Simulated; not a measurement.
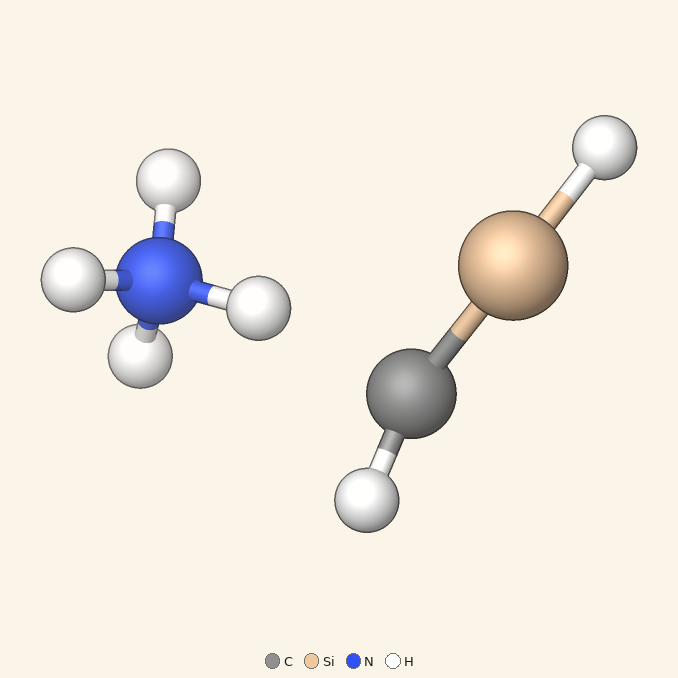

The species has charge +1 and is a spin singlet. The geometry was computed by an optimisation with PBE0-D4/def2-TZVP. No frequency run is at hand to confirm it as a minimum. Method: RKS PBE0-D4/def2-TZVPP.

What does the calculation give?

The species is CH6NSi(+).
- HOMO energy (Kohn–Sham orbital): −11.38 eV
- LUMO energy (Kohn–Sham orbital): −7.18 eV
- HOMO–LUMO gap: 4.20 eV
- dispersion correction: −8.8 kJ/mol

Time and hardware: the PBE0-D4/def2-TZVPP run behind this (9 atoms in its input) needed 2.6 s (wall time) on 2 threads of Arm Neoverse V2. The host was shared with other jobs. The program was a development build.
